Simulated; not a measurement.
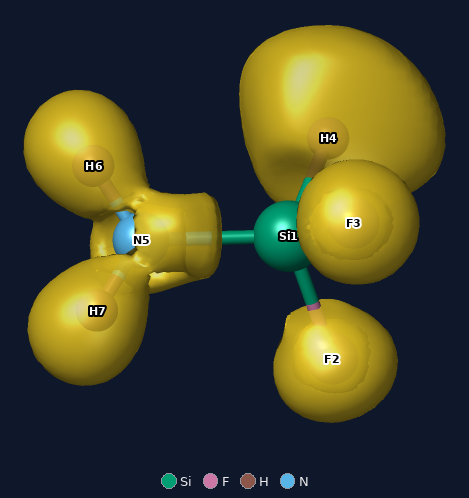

The picture shows: F₂H₃NSi. Isosurface of the electron localisation function at 0.8 (yellow), seen across its widest extent. Core shells and regions of very low density are left out.

The product side of a reaction path; geometry: PBE0-D4/def2-TZVP.

Method: RKS PBE0-D4/def2-TZVPP.

Input

```
crystal:
  periodic: [false, false, false]
  atoms:
    - {symbol: Si, position_ang: [-0.165040, -0.597535, -0.145129]}
    - {symbol: F, position_ang: [1.113660, -1.357023, -0.696551]}
    - {symbol: F, position_ang: [-1.181198, -0.582883, -1.368663]}
    - {symbol: H, position_ang: [-0.808374, -1.350976, 0.940742]}
    - {symbol: N, position_ang: [0.320618, 0.925169, 0.385121]}
    - {symbol: H, position_ang: [-0.245773, 1.465139, 1.017190]}
    - {symbol: H, position_ang: [0.966206, 1.498108, -0.132708]}
basis:
  gaussian: {orbitals: def2-TZVPP}
hamiltonian: {xc: pbe0, dispersion: d4}
output: {orbitals: {seedname: orbitals}}
```

Command:

```sh
dft run in.yaml --threads 2 --pin off --events-out ev --progress --plain --max-ram 4352MiB
```

What do the ELF domains correspond to?

Answer. The surface consists of one region around a hydrogen nucleus, two regions wrapped around F (its lone pairs, merged into a ring or cap) and one joined region spread over several atoms (H, N), in which their bonds and any lone pairs are merged.

Values along some short contacts:
Si–F (1.59 Å): the ELF peaks at about 0.85 in the valence shell of F, 0.6 Å from its nucleus, and is about 0.55 at the midpoint. Si–N (1.68 Å): the ELF peaks at about 0.90 between the atoms, as expected for a shared but strongly polarised pair.

The PBE0-D4/def2-TZVPP run behind this (7 atoms in its input) took 2.6 s on 2 threads of Arm Neoverse V1. The host was shared, so the time is rough. The program was a development build.
